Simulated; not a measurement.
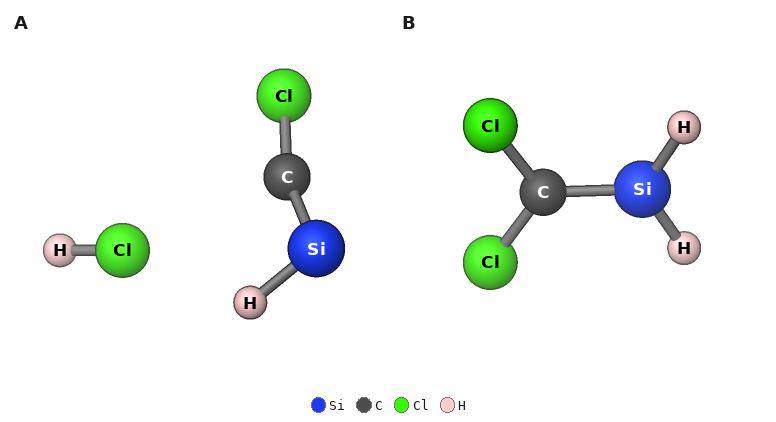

2 stationary structures of one formula. Geometries: PBE-D4/def2-SVP. Electronic energies: PBE-D4/def2-SVP, without zero-point energy. No frequency run is at hand to confirm each as a minimum.

Question: Rank them by energy, lowest first.

Answer: B is lowest; A lies 1.884 eV above it (Cs).

Of two timed runs behind this (inputs of 6 atoms), the shorter took 7 s of wall time and the longer 20 s, on 2 threads of Arm Neoverse V2. The hosts were shared, and the program was a development build.
